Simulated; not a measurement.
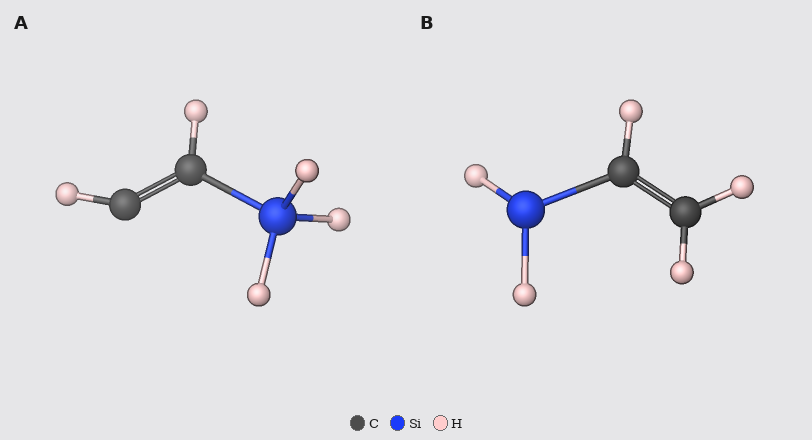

2 stationary structures of one formula. The species is neutral and a spin doublet. Geometries: PBE0-D4/def2-TZVP. Electronic energies: BLYP-D4/def2-TZVPP, without zero-point energy.

Question: How are they related?

Answer: They are constitutional isomers of C2H5Si: A `[H]/[C]=C/[SiH3]`, B `C=C[SiH2]`.

Question: Which structure is the most stable?

Answer: B is lowest (C1, a minimum); A lies 91.9 kJ/mol above it (Cs).

Give E(B) − E(A) in kJ/mol at these levels too: ωB97M-V/def2-TZVPP; PBE0-D4/def2-TZVP; UHF-CCSD(T) (frozen core)/def2-SVP; BHLYP-D4/def2-TZVPP; B3LYP-D4/def2-TZVPP; B97M-V/def2-TZVPP; ωB97X-V/def2-TZVPP; CAM-B3LYP-D4/def2-TZVPP.

| level | E(B) − E(A) (kJ/mol) |
| --- | --- |
| ωB97M-V/def2-TZVPP | −85.6 |
| PBE0-D4/def2-TZVP | −94.6 |
| UHF-CCSD(T) (frozen core)/def2-SVP | −90.5 |
| BHLYP-D4/def2-TZVPP | −83.6 |
| B3LYP-D4/def2-TZVPP | −89.7 |
| B97M-V/def2-TZVPP | −91.5 |
| ωB97X-V/def2-TZVPP | −84.3 |
| CAM-B3LYP-D4/def2-TZVPP | −86.6 |

The determinant isn't a pure spin state (⟨S²⟩ up to 0.94).

Cost: 18 timed runs behind this (inputs of 8 atoms) needed 2.1 s to 1.7 min of wall time each (median 5.5 s), on 2 threads of AMD EPYC 7R13 (where recorded). Some hosts were shared, and the program was a development build.
